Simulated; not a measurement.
**Simulated STM of 1T-SnI2, 2 layers, AA**

What would an STM show on 1T-SnI2, 2 layers, AA at several biases?

Main program and level: unnamed code; plane-wave DFT, PBE-D3(BJ), built-in PAW, in the first sound run; inputs show where later runs differ.

### 1. The structure

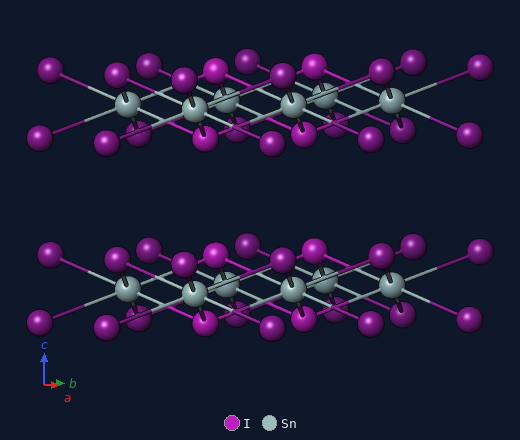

Start, viewed from the side, with the c axis up; iodine pink, tin teal. 1×2×1 cells are drawn. Some periodic images of atoms are drawn too.

The cell holds 6 atoms: 4 I and 2 Sn. Its edges and angles: a = 4.590 Å, b = 4.590 Å, c = 44.778 Å, α = 90.0°, β = 90.0°, γ = 120.0°. Vacuum lies along c.

### 2. Relaxation

The starting cell is a guess, so the in-plane lattice and the atoms are relaxed first, with the slab cut off from its images along the normal.

input.yaml reads:

```yaml
crystal:
  lattice:
    - [4.59, 0.0, 0.0]
    - [-2.295, 3.9750566034, 0.0]
    - [0.0, 0.0, 44.7777087644]
  atoms:
    - { symbol: I, position: [0.6666666667, 0.3333333333, 0.4232016448] }
    - { symbol: Sn, position: [0.0, 0.0, 0.4431764764] }
    - { symbol: I, position: [0.3333333333, 0.6666666667, 0.463151308] }
    - { symbol: I, position: [0.6666666667, 0.3333333333, 0.536848692] }
    - { symbol: Sn, position: [0.0, 0.0, 0.5568235236] }
    - { symbol: I, position: [0.3333333333, 0.6666666667, 0.5767983552] }
  periodic: [true, true, false]
kpoints:
  mp_grid: { grid: [7, 7, 1] }
hamiltonian:
  xc: pbe
  dispersion: d3bj
scf:
  occupations: { method: fermi_dirac, width: 0.05 }
  convergence: { dr2_threshold: 1.0e-09 }
relax:
  f_tol: 0.015
  max_steps: 90
  cell: {}
output:
  write_potential: true
  write_density: true
  volumetric_format: npy
```

Started as:

```sh
$ dft run input.yaml --threads 2 --pin off --max-ram 3072MiB --backend cpu --events-out ev --progress --plain --runs-dir out
```

Numbers of over 12 decimals in the logs are rounded to 6 here.

What it wrote:

```text
Warning: relax.cell: scf.convergence.dr2_threshold = 1e-9 eV is looser than the 2.10631962002e-10 eV advised for a relaxation that steers and ends on the stress (1e-10 eV for each atom of the cell: 6, times the square of relax.cell.stress_2d_tol = 0.05 N/m over 16.9 Å (the atoms' height at the walk's start and 5 Å past either face), 2.962e-2 GPa, over a crystal's default 0.05). What an SCF threshold leaves in a stress goes as its square root, and in the free energy as the threshold itself, and one threshold admits the most on a small cell: [figures from the program's tests cut] Set scf.convergence.dr2_threshold to 2.10631962002e-10 eV or tighter. [rest of the remark cut]
Engine: dft, x86_64-unknown-linux-gnu
Pseudopotentials: kind: paw
Pseudopotential: I, paw, valence charge 17, recommended cutoff 420 eV (normal), I.paw
Pseudopotential: Sn, paw, valence charge 14, recommended cutoff 420 eV (normal), Sn.paw
Functional definition: PBE
  parameter kappa = 0.804
  parameter beta = 0.066725
  exchange = pbe_x(kappa = kappa, mu = beta*pi^2/3)
  correlation = pbe_c(beta = beta)
Crystal: 6 atoms, lattice volume = 816.992 Å³
Basis set: ecut = 420 eV, 16067 PW (Γ), exchange–correlation on 64×64×600 points (8 copies of the dense FFT grid, shifted against one another)
Bands: 58, of which v1, the nominal top of the filled ones, is band 48 counted from 1 (47 counted from 0)
Symmetry: 12 space group operations
Space group: P-3m1 (ITA 164), of the structure as read, at distance tolerance 9.3e-5 Å
k-points: 8 of 49
Non-local potential: I, projectors of the file, l = 0: 2, l = 1: 2, l = 2: 2, l = 3: 2
Non-local potential: Sn, projectors of the file, l = 0: 2, l = 1: 2, l = 2: 2, l = 3: 2
PAW form: soft (Blöchl's): semilocal exchange-correlation on the pseudo side does not see the compensation charge
PAW one-centre angular grid: I, 590 points (default); XC on 64 Gauss nodes
PAW one-centre angular grid: Sn, 590 points (default); XC on 64 Gauss nodes
Initial density: superposition of atomic densities (neutral atoms: chi_scale 0, normalization atom), corrected by the library's trained network
Initial wavefunctions: pseudopotential atomic-orbital guess
Functional: x = pbe(κ = 0.804, μ = 0.219515), c = pbe(β = 0.066725)
SCF iter   1: F=—  HF=-42097.639835 eV  |F-HF|=—  |Δ(HF+E_count)|=         —  Δρ=1.41e-3  dr2=1.71e-2  ethr=1.77e-3  ⟨swp⟩=16.4  Hψ=3083  notcnv=0  defer=3
preconditioner: auto → Resta (q_TF=auto, 1.909 Å⁻¹)  ε∞=1.6  [insulator: Δε(μ)=0.766 eV  Ē_g=9.951 eV  σ=0.050 eV  W_gap=1.00  n_scr=116 (ndim 8)  ℏωp=7.8 eV  f_vac=0.762  D(μ)=0.01/eV (n_scr^D=0)  ε∞_Penn≈1.6  vacuum switching on, ρ_ref=7.2e-3 e/Å³]
SCF iter   2: F=—  HF=-42097.642198 eV  |F-HF|=—  |Δ(HF+E_count)|=   2.36e-3  Δρ=8.47e-4  dr2=6.85e-3  ethr=1.79e-5  ⟨swp⟩=4.0  Hψ=1242  notcnv=0  defer=23
SCF iter   3: F=—  HF=-42097.644696 eV  |F-HF|=—  |Δ(HF+E_count)|=   2.50e-3  Δρ=4.90e-4  dr2=9.32e-3  ethr=7.13e-6  ⟨swp⟩=4.1  Hψ=1106  notcnv=0  defer=23
SCF iter   4: F=—  HF=-42097.644234 eV  |F-HF|=—  |Δ(HF+E_count)|=   4.62e-4  Δρ=1.15e-4  dr2=1.54e-4  ethr=7.13e-6  ⟨swp⟩=3.1  Hψ=641  notcnv=0  defer=23
SCF iter   5: F=—  HF=-42097.644354 eV  |F-HF|=—  |Δ(HF+E_count)|=   1.20e-4  Δρ=4.62e-5  dr2=2.11e-5  ethr=1.61e-7  ⟨swp⟩=3.4  Hψ=953  notcnv=0  defer=23
SCF iter   6: F=—  HF=-42097.644342 eV  |F-HF|=—  |Δ(HF+E_count)|=   1.20e-5  Δρ=1.40e-5  dr2=1.91e-6  ethr=2.20e-8  ⟨swp⟩=2.9  Hψ=824  notcnv=0  defer=23
SCF iter   7: F=—  HF=-42097.644390 eV  |F-HF|=—  |Δ(HF+E_count)|=   4.85e-5  Δρ=4.77e-6  dr2=2.29e-7  ethr=1.99e-9  ⟨swp⟩=3.8  Hψ=1031  notcnv=0  defer=24
SCF iter   8: F=—  HF=-42097.644391 eV  |F-HF|=—  |Δ(HF+E_count)|=   2.65e-7  Δρ=1.79e-6  dr2=3.15e-8  ethr=2.38e-10  ⟨swp⟩=3.0  Hψ=863  notcnv=0  defer=24
SCF iter   9: F=—  HF=-42097.644391 eV  |F-HF|=—  |Δ(HF+E_count)|=   2.93e-8  Δρ=4.89e-7  dr2=2.28e-9  ethr=3.28e-11  ⟨swp⟩=3.5  Hψ=1119  notcnv=0  defer=24
SCF iter  10: F=-42097.644391 eV  HF=-42097.644391 eV  |F-HF|=8.15e-10  |Δ(HF+E_count)|=   2.58e-9  Δρ=1.24e-7  dr2=1.88e-10  ethr=1.04e-12  ⟨swp⟩=12.6  Hψ=3251  notcnv=0
SCF 1 converged in 10 iterations: F = -42097.644391 eV  dr2 = 1.88e-10
  greatest PAW one-centre occupation: 0.999 electrons in one spin orbital (limit 2), on the I atom at site 3 (counted from 0), in its partial waves of l = 2
relax step   1: F+E_penalty+E_count = -42097.64439063 eV  Δ(F+E_penalty+E_count) = +0.000e0 eV  max|allowed force component| = 4.137e0 eV/Å  Δτ_max = 0.0000 Å  P = +31.843 N/m  Ω = 816.992 Å³  fix = [c, alpha, beta]  reactions: c +0.000 N/m  (10 SCF iters, accepted)
Crystal: 6 atoms, lattice volume = 848.587 Å³
Basis set: ecut = 420 eV, 16595 PW (Γ), exchange–correlation on 64×64×600 points (8 copies of the dense FFT grid, shifted against one another)
Initial density: handed on by an earlier stage of this run
Initial wavefunctions: those handed on with the density
iter 1 solved again at ethr=8.18e-5 eV; its pass at ethr=3.10e-3 eV (dr2=7.85e-2 eV) is discarded
SCF iter   1: F=—  HF=-42101.282670 eV  |F-HF|=—  |Δ(HF+E_count)|=         —  Δρ=2.00e-3  dr2=8.08e-2  ethr=8.18e-5  ⟨swp⟩=4.4  Hψ=3250  notcnv=0
preconditioner: auto → Resta (q_TF=auto, 1.897 Å⁻¹)  ε∞=1.6  [insulator: Δε(μ)=0.930 eV  Ē_g=9.624 eV  σ=0.050 eV  W_gap=1.00  n_scr=116 (ndim 8)  ℏωp=7.6 eV  f_vac=0.757  D(μ)=0.00/eV (n_scr^D=0)  ε∞_Penn≈1.6  vacuum switching on, ρ_ref=6.7e-3 e/Å³]
SCF iter   2: F=—  HF=-42101.260915 eV  |F-HF|=—  |Δ(HF+E_count)|=   2.18e-2  Δρ=8.56e-4  dr2=6.11e-3  ethr=8.18e-5  ⟨swp⟩=4.1  Hψ=849  notcnv=0  defer=2
SCF iter   3: F=—  HF=-42101.261112 eV  |F-HF|=—  |Δ(HF+E_count)|=   1.97e-4  Δρ=4.39e-4  dr2=5.16e-3  ethr=6.37e-6  ⟨swp⟩=3.8  Hψ=981  notcnv=0  defer=2
SCF iter   4: F=—  HF=-42101.260756 eV  |F-HF|=—  |Δ(HF+E_count)|=   3.56e-4  Δρ=2.43e-4  dr2=1.38e-3  ethr=5.38e-6  ⟨swp⟩=2.9  Hψ=644  notcnv=0  defer=2
SCF iter   5: F=—  HF=-42101.260721 eV  |F-HF|=—  |Δ(HF+E_count)|=   3.51e-5  Δρ=9.30e-5  dr2=1.32e-4  ethr=1.43e-6  ⟨swp⟩=2.1  Hψ=570  notcnv=0  defer=2
SCF iter   6: F=—  HF=-42101.260743 eV  |F-HF|=—  |Δ(HF+E_count)|=   2.20e-5  Δρ=2.18e-5  dr2=6.85e-6  ethr=1.38e-7  ⟨swp⟩=3.1  Hψ=770  notcnv=0  defer=3
SCF iter   7: F=—  HF=-42101.260794 eV  |F-HF|=—  |Δ(HF+E_count)|=   5.10e-5  Δρ=5.34e-6  dr2=1.77e-7  ethr=7.13e-9  ⟨swp⟩=3.0  Hψ=768  notcnv=0  defer=3
SCF iter   8: F=—  HF=-42101.260794 eV  |F-HF|=—  |Δ(HF+E_count)|=   6.40e-8  Δρ=1.40e-6  dr2=1.88e-8  ethr=1.85e-10  ⟨swp⟩=3.0  Hψ=1053  notcnv=0  defer=3
[...]
relax step   8: F+E_penalty+E_count = -42104.57091399 eV  Δ(F+E_penalty+E_count) = -1.219e-1 eV  max|allowed force component| = 9.521e-2 eV/Å  Δτ_max = 0.2000 Å  P = -0.699 N/m  Ω = 847.539 Å³  energy of the carried Pulay correction = -1.904e-3 eV  fix = [c, alpha, beta]  reactions: c -0.000 N/m  (10 SCF iters, accepted)
relax step   9: F+E_penalty+E_count = -42104.65892756 eV  Δ(F+E_penalty+E_count) = -8.801e-2 eV  max|allowed force component| = 5.923e-2 eV/Å  Δτ_max = 0.2000 Å  P = -0.541 N/m  Ω = 819.625 Å³  energy of the carried Pulay correction = -1.669e-4 eV  fix = [c, alpha, beta]  reactions: c -0.000 N/m  (9 SCF iters, accepted)
relax step  10: F+E_penalty+E_count = -42104.70963104 eV  Δ(F+E_penalty+E_count) = -5.070e-2 eV  max|allowed force component| = 3.919e-2 eV/Å  Δτ_max = 0.1959 Å  P = -0.194 N/m  Ω = 790.862 Å³  energy of the carried Pulay correction = +1.686e-3 eV  fix = [c, alpha, beta]  reactions: c -0.000 N/m  (10 SCF iters, accepted)
relax step  11: F+E_penalty+E_count = -42104.72285676 eV  Δ(F+E_penalty+E_count) = -1.323e-2 eV  max|allowed force component| = 1.834e-2 eV/Å  Δτ_max = 0.1518 Å  P = +0.145 N/m  Ω = 771.059 Å³  energy of the carried Pulay correction = +3.001e-3 eV  fix = [c, alpha, beta]  reactions: c +0.000 N/m  (10 SCF iters, accepted)
relax step  12: F+E_penalty+E_count = -42104.72352496 eV  Δ(F+E_penalty+E_count) = -6.682e-4 eV  max|allowed force component| = 4.526e-3 eV/Å  Δτ_max = 0.0339 Å  P = -0.035 N/m  Ω = 775.728 Å³  energy of the carried Pulay correction = +2.688e-3 eV  fix = [c, alpha, beta]  reactions: c -0.000 N/m  (8 SCF iters, accepted)
relax step  13: F+E_penalty+E_count = -42104.72214639 eV  Δ(F+E_penalty+E_count) = +1.379e-3 eV  max|allowed force component| = 4.528e-3 eV/Å  Δτ_max = 0.0000 Å  P = -0.059 N/m  Ω = 775.728 Å³  fix = [c, alpha, beta]  reactions: c -0.000 N/m  stress off target by 5.89e-2 N/m on what of the cell is left free  SCF on the basis re-selected at this cell (its energy is not comparable with the rows above)  (6 SCF iters)
relax step  14: F+E_penalty+E_count = -42104.72228429 eV  Δ(F+E_penalty+E_count) = -1.379e-4 eV  max|allowed force component| = 8.417e-4 eV/Å  Δτ_max = 0.0026 Å  P = -0.006 N/m  Ω = 774.121 Å³  energy of the carried Pulay correction = +5.658e-5 eV  fix = [c, alpha, beta]  reactions: c -0.000 N/m  (7 SCF iters, accepted)
iter 1 solved again at ethr=2.44e-6 eV; its pass at ethr=3.10e-3 eV (dr2=2.34e-3 eV) is discarded
SCF iter   1: F=—  HF=-42104.722176 eV  |F-HF|=—  |Δ(HF+E_count)|=         —  Δρ=1.51e-6  dr2=1.60e-8  ethr=2.44e-6  ⟨swp⟩=4.4  Hψ=4058  notcnv=0
eigensolver tolerance schedule: the retry pair's looser diagonalisation over-reported the residual by 145984.11 of it (diagonalisation noise at an unbounded share of the residual, at the tolerance the schedule requests for it); recorded, not acted on — ethr = c·dr2/N_el stays at c = 1.0e-1
SCF iter   2: F=—  HF=-42104.722227 eV  |F-HF|=—  |Δ(HF+E_count)|=   5.06e-5  Δρ=1.11e-6  dr2=1.51e-8  ethr=1.67e-11  ⟨swp⟩=6.5  Hψ=1784  notcnv=0
SCF iter   3: F=—  HF=-42104.722227 eV  |F-HF|=—  |Δ(HF+E_count)|=   2.79e-9  Δρ=6.71e-7  dr2=2.58e-9  ethr=1.57e-11  ⟨swp⟩=2.4  Hψ=645  notcnv=0
SCF iter   4: F=—  HF=-42104.722227 eV  |F-HF|=—  |Δ(HF+E_count)|=  2.62e-10  Δρ=3.87e-7  dr2=3.27e-9  ethr=2.69e-12  ⟨swp⟩=2.4  Hψ=889  notcnv=0
SCF iter   5: F=—  HF=-42104.722227 eV  |F-HF|=—  |Δ(HF+E_count)|=  5.24e-10  Δρ=2.60e-7  dr2=1.05e-9  ethr=2.69e-12  ⟨swp⟩=2.1  Hψ=559  notcnv=0
SCF iter   6: F=-42104.722227 eV  HF=-42104.722227 eV  |F-HF|=2.98e-10  |Δ(HF+E_count)|=  2.04e-10  Δρ=1.24e-7  dr2=9.28e-11  ethr=1.04e-12  ⟨swp⟩=17.5  Hψ=2948  notcnv=0
SCF 15 converged in 6 iterations: F = -42104.722227 eV  dr2 = 9.28e-11
relax step  15: F+E_penalty+E_count = -42104.72222705 eV  Δ(F+E_penalty+E_count) = +5.724e-5 eV  max|allowed force component| = 8.484e-4 eV/Å  Δτ_max = 0.0000 Å  P = -0.006 N/m  Ω = 774.121 Å³  fix = [c, alpha, beta]  reactions: c -0.000 N/m  stress off target by 5.97e-3 N/m on what of the cell is left free  SCF on the basis re-selected at this cell (its energy is not comparable with the rows above)  (6 SCF iters)
basis re-selected at this cell: Δ(F+E_penalty+E_count) = +5.724e-5 eV, ΔP = +0.000 N/m vs the last step (what re-selecting the basis moved, of the pressure what is left beyond the Pulay correction that the steps carried, after the strain that the cell walked since its last selection, with what the two solves' SCF thresholds leave and, on support functions, any second-order correction that the steps lacked; it is no m [...]
WARN: The input density's exchange-correlation potential varies sharply where the density is thin. Do not read a vacuum level from v_tot or v_xc, or from such a field of the output density. On a cell that repeats whose density bears no net charge and no dipole along the vacuum's axis use v_es (v_loc + v_h of the components); under efield.dipole_correction with no amplitude use v_es + v_field, which holds any external [...]
SCF converged after 6 iterations
Free energy (F): -42104.722227 eV
Harris-Foulkes:  -42104.722227 eV  (|F-HF|=2.98e-10)
Internal energy: -42104.722227 eV  (E = F + TS)
E sigma→0 (E₀):  -42104.722227 eV
Fermi energy:    -4.740183 eV
--- Per-component energies (eV) ---
  E_band       = -2906.849674
  E_kinetic    = 1122.595762
  E_local      = -335333.561829  (includes V_loc(G=0)·N_el)
  E_nonlocal   = -430.530086
  E_hartree    = 167399.217591
  E_xc         = -1278.228016
  E_vxc        = -706.078231  (∫ρ·V_xc dr)
  E_paw        = -27526.042814  (= ΣΔE_a)
  E_vpaw       = -2357.710662  (= ΣTr[D̂ρ^β])
  E_aug_tail   = -0.000081  (compensation charges beyond the density's cutoff)
  E_ewald      = 153943.367956
  E_disp       = -1.540709  (pairwise vdW)
  E_smearing   = -0.000000  (= −TS)
  E_closure    = 0.000000  (closes the sum)
  Σ components = -42104.722227   (vs F -42104.722227, Δ=0.00e0)
--- Forces (eV/Å), atoms counted from 1 ---
  atom   1  I      0.00000000     0.00000000    -0.00061796
  atom   2  Sn    -0.00000000    -0.00000000     0.00000923
  atom   3  I     -0.00000000    -0.00000000     0.00084838
  atom   4  I      0.00000000     0.00000000    -0.00084838
  atom   5  Sn     0.00000000     0.00000000    -0.00000923
  atom   6  I     -0.00000000    -0.00000000     0.00061796
  max |Σ_I F_I| component: 4.63e-18 eV/Å
--- 2D stress c σ (N/m, compression-positive) ---
       -0.005972       0.000000       0.000000
       -0.000000      -0.005972      -0.000000
        0.000000      -0.000000      -0.000000
  P = ½ c Tr σ = -0.0060 N/m
--- Band table (eV; the first three rows and the last of 8) ---
  k-point 0: bands = [... 44 lower, -6.8477, -6.8477, -6.4386, -5.8259, -3.8075, -3.6596, -2.9714, -2.9714, ... 6 higher]
  k-point 1: bands = [... 44 lower, -6.9087, -6.7996, -5.9306, -5.7830, -3.3965, -3.2255, -2.9224, -2.7923, ... 6 higher]
  k-point 2: bands = [... 44 lower, -7.0225, -6.8672, -6.2550, -5.9556, -3.2690, -2.9612, -2.5303, -2.3745, ... 6 higher]
  k-point 7: bands = [... 44 lower, -7.1794, -7.0871, -6.2127, -5.9379, -2.7819, -2.6089, -2.2975, -2.2136, ... 6 higher]
  ° read free of the cell's end (the report's vacuum.weakly_bound_levels)
--- Relaxed structure (13 steps of the walk, 13 accepted, 2 SCFs on fresh bases) ---
  F+E_penalty+E_count = -42104.72222705 eV   max|allowed force component| = 8.484e-4 eV/Å   (the final SCF, on the basis selected at the relaxed cell)
  cell:  # Å, volume = 774.1207 Å³
    - [4.467948, 0.0, 0]
    - [-2.233974, 3.869356, 0]
    - [0, 0, 44.7777087644]
  atoms:
    - { symbol: I, position: [0.666667, 0.333333, 0.379950] }
    - { symbol: Sn, position: [-1.5380941707281272e-17, 0, 0.421875] }
    - { symbol: I, position: [0.333333, 0.666667, 0.463724] }
    - { symbol: I, position: [0.666667, 0.333333, 0.536276] }
    - { symbol: Sn, position: [1.5380941707281275e-17, 0, 0.578125] }
    - { symbol: I, position: [0.333333, 0.666667, 0.620050] }
```

Wall time 2.8 min (2 threads of Intel Xeon Platinum 8488C (Sapphire Rapids), shared host); peak memory 1.2 GiB; 5.3 min of CPU time.

Relaxation path:

```
step  energy less that of the first step (eV)  largest force component (eV/Å)  volume (Å³)
   1                                   0.0000                          4.1366       816.99
   2                                  -3.6164                          2.6311       848.59
   3                                  -5.3495                          1.6480       866.83
   4                                  -6.1405                          0.9464       880.54
   5                                  -6.4882                          0.4978       889.99
   6                                  -6.6753                          0.2566       891.15
   7                                  -6.8046                          0.1343       880.44
   8                                  -6.9265                          0.0952       847.54
   9                                  -7.0145                          0.0592       819.63
  10                                  -7.0652                          0.0392       790.86
  11                                  -7.0785                          0.0183       771.06
  12                                  -7.0791                          0.0045       775.73
 13*                                  -7.0778                          0.0045       775.73
  14                                  -7.0779                          0.0008       774.12
 15*                                  -7.0778                          0.0008       774.12
```

Relaxation steps marked * repeat the geometry before them on a plane-wave basis chosen anew for their cell, so energy and pressure can jump there.

The run keeps the 12 symmetry operations that it works with, so distortions that break them were not tested.

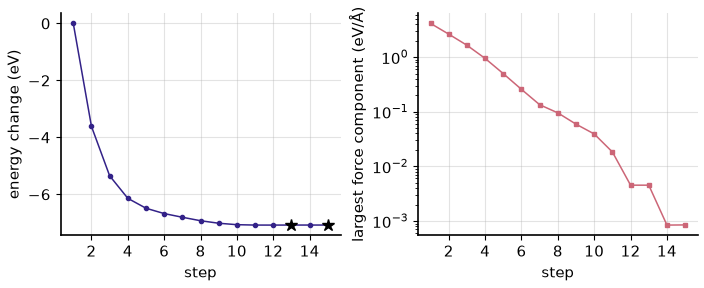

Energy and largest force along the relaxation. Stars mark steps on a basis chosen anew.

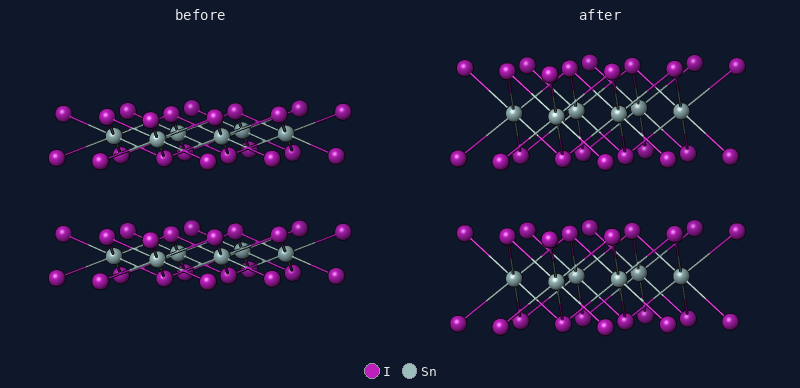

The structure before and after the relaxation, drawn at the same scale.

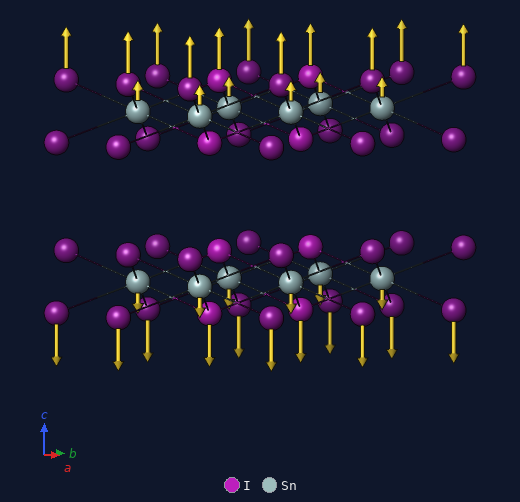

Displacements in the relaxation, scaled, measured against the changing cell; the longest in the cell stands for 1.94 Å. 1×2×1 cells are drawn. Some periodic images of atoms are drawn too.

| cell as run | before | after | change |
| --- | --- | --- | --- |
| a (Å) | 4.590 | 4.468 | -2.7 % |
| b (Å) | 4.590 | 4.468 | -2.7 % |

The atoms that moved most (Å, along periodic axes as changes of fractional coordinates times the final cell, across vacuum about the mean position):

```
atom     dx     dy      dz  length
  I1  0.000  0.000  -1.937   1.937
  I6  0.000  0.000   1.937   1.937
 Sn5  0.000  0.000   0.954   0.954
 Sn2  0.000  0.000  -0.954   0.954
  I3  0.000  0.000   0.026   0.026
  I4  0.000  0.000  -0.026   0.026
```

Final coordinates:

```xyz
6
Lattice="4.4679 0.0000 0.0000 -2.2340 3.8694 0.0000 0.0000 0.0000 44.7777" Properties=species:S:1:pos:R:3
I     2.2340    1.2898   17.0133
Sn    0.0000    0.0000   18.8906
I     0.0000    2.5796   20.7645
I     2.2340    1.2898   24.0132
Sn    0.0000    0.0000   25.8871
I     0.0000    2.5796   27.7644
```

This step gave:

* gap on the k-mesh: 1.975 eV

The lattice constant a goes from 4.590 to 4.468 Å.

(Continued in part 2 of 3.)

[Logs are printed without paths, hosts, clocks, repeated set-up lines and the standing remarks that a program may print on its own settings, such as how far it seeks lower states.]

[Hosts, paths, dates, database ids (printed as entryN), source tags and the programs' standing remarks are cut or masked in the printed files.]
